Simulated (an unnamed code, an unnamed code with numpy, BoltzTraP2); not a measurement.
# MgHgSe2 (invented, CuAu-ordered zincblende type): Seebeck coefficient, 300 K against p-type doping, fitted and tested on a withheld row

System: MgHgSe2 (invented, CuAu-ordered zincblende type), 1 Mg, 1 Hg and 2 Se in the cell, space group P-4m2. Cell as run: a = 4.357, b = 4.357, c = 6.049 Å, angles 90.0, 90.0, 90.0°, 4 atoms. From the study “MgHgSe2 (invented, CuAu-ordered zincblende type): band edges, effective masses and transport”.

Method: DFT PBE, scalar-relativistic, plane waves, PAW (unnamed code). Settings shared by all rows: cutoff 420 eV. Semilocal functionals usually give gaps that are too small, and light masses that are too light along with them. Spin–orbit coupling is left out, which can shift and split bands of the heavier elements. The structure was built on a prototype and is not known to exist; its stability against other structures was not tested.

Boltzmann transport in rigid bands with a constant relaxation time, without phonon drag. Mean of the diagonal.

Results; the value marked ? is withheld:

| p-type doping (cm⁻³) | Seebeck coefficient, 300 K (μV/K) |
| --- | --- |
| 1.000e17 | 769.2 |
| 1.000e18 | ? |
| 3.000e18 | 476.8 |
| 1.000e19 | 374.5 |
| 3.000e19 | 283.9 |
| 1.000e20 | 194.0 |
| 3.000e20 | 130.4 |
| 1.000e21 | 77.4 |

Q: Choose a law, fit it, and give the withheld Seebeck coefficient, 300 K (p-type doping = 1.000e18 cm⁻³).

**Law.** For a non-degenerate semiconductor the Seebeck coefficient moves by (k/e) ln 10 = 198 μV/K for each decade of carriers, a straight line in log10 n. Only rows with |S| over 200 μV/K (a picked bound, near the onset of degeneracy) and past any maximum of |S| are used. In symbols, S = c0 + c1 log10 n, with Seebeck coefficient, 300 K in μV/K.

**Fit.** Least squares on 4 rows: the means are 18.4885 for log10 n and 476.1 for the value; the sums about the means are Sxx = 3.45453 and Sxy = -678.246. So c1 = Sxy/Sxx = -196.335 and c0 = 476.1 − c1 × 18.4885 = 4106.04.

| p-type doping (cm⁻³) | log10 n | computed | fit | computed − fit |
| --- | --- | --- | --- | --- |
| 1.000e17 | 17 | 769.2 | 768.34 | 0.86 |
| 3.000e18 | 18.477 | 476.8 | 478.36 | -1.56 |
| 1.000e19 | 19 | 374.5 | 375.67 | -1.17 |
| 3.000e19 | 19.477 | 283.9 | 282.02 | 1.88 |

The slope is -196 μV/K a decade, 99 % of the non-degenerate 198.

**Prediction.** At p-type doping = 1.000e18 cm⁻³, log10 n = 18, so the law predicts 572.01 μV/K. The computed value is 571.0 μV/K, 1.01 below the prediction (0.2 % of it). The row lies between fitted rows, so this is an interpolation. The miss is smaller than the rms residual of the fit, 1.42.

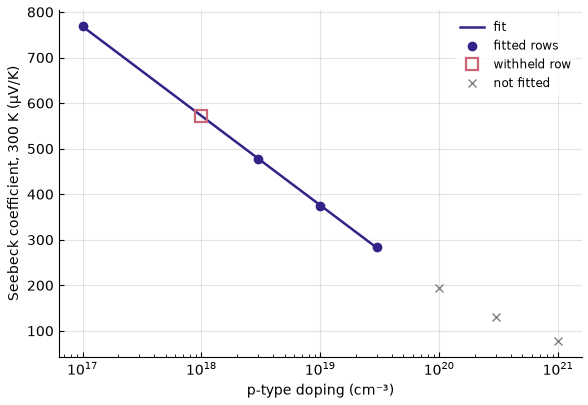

The rows, the fitted law and the withheld row.

Wall times in the study that this comes from, which may hold more runs than are used here (unnamed code, PBE, MgHgSe2, 4 atoms, cutoff 420 eV), all on 2 threads of Arm Neoverse V2, shared host:

| run | k-mesh | dense mesh | runs | wall time |
| --- | --- | --- | --- | --- |
| SCF | 4×4×4 | – | 1 | 2.2 s |
| cell relaxation | 6×6×4 | – | 1 | 20 s |
| cell relaxation | 8×8×6 | – | 2 | 42 to 53 s each |
| SCF, dense-mesh levels and bands, from a saved state | 8×8×6 | 14×14×10 | 1 | 44 s |
| SCF and states at listed k-points, from a saved state | 8×8×6 | – | 1 | 41 s |

[Hosts, paths, dates, database ids (printed as entryN), source tags and the programs' standing remarks are cut or masked in the printed files.]
